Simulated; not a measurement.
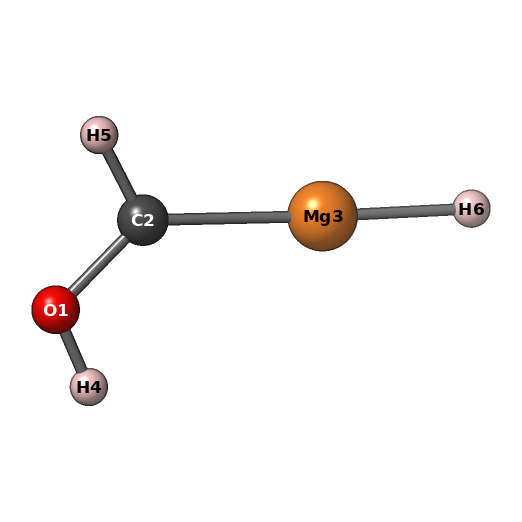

Charge 0, doublet. Computed geometry: PBE0-D4/def2-TZVP optimisation. No frequency run is at hand to confirm it as a minimum.

List the bonds and their lengths.

```tsv
bond	length (Å)
O1–C2	1.369
O1–H4	0.959
C2–Mg3	2.056
C2–H5	1.095
Mg3–H6	1.703
```

A run of the PBE0-D4/def2-TZVP calculation behind this (6 atoms in its input) needed 18 s (wall time) on 2 threads of Intel Xeon Platinum 8259CL. The host was shared, so the time is rough. The program was a development build.
